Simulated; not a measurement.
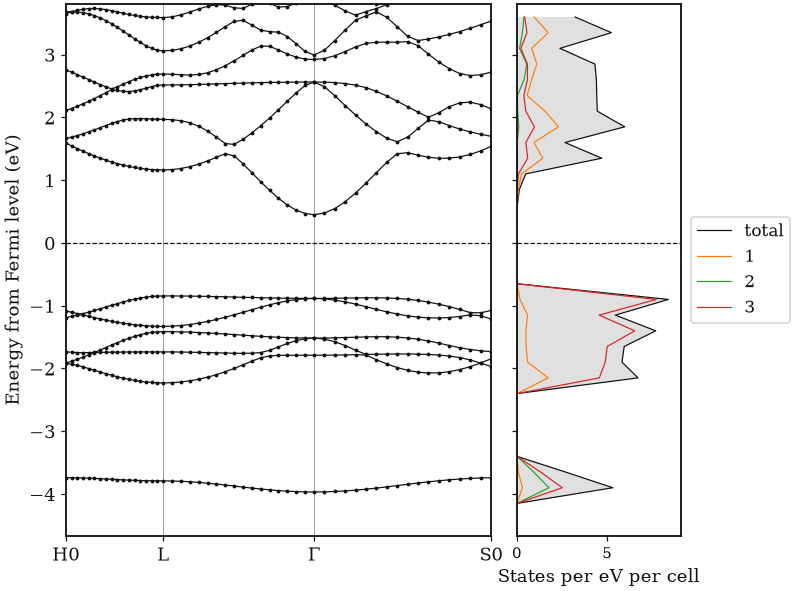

Band structure and density of states. Energies are counted from the Fermi level. The partial curves are projected on Löwdin-orthogonalised atomic shells; they sum to less than the total at higher energies, where shells without a projector contribute.

The material is K$_{4}$ZnP$_{2}$, space group R-3m (No. 166), 7 atoms in the cell.

Method: DFT with r2SCAN, PAW plane waves, no spin polarisation, 5×5×3 k mesh, Fermi-Dirac smearing of 0.1 eV.

Q: Assign each number in the legend. The candidates: K 4s, P 3p, Zn 4s.

A: 1 is K 4s; 2 is Zn 4s; 3 is P 3p.

Q: Is there a gap? Give its size, its kind and where the band edges lie.

A: A semiconductor. The gap along this path is 1.29 eV, from the valence-band top at L to the conduction-band bottom at Γ; the smallest direct gap, at Γ, is only slightly larger at 1.33 eV.

The structure was built from a prototype or by substitution, so it need not be a known phase. The atoms aren't at rest in this cell (largest force 0.7 eV/Å), so the relaxed material can differ.

Cost: the run behind this (7 atoms in its input) needed 1.7 min of wall time on one thread (processor not recorded). The program was a development build.
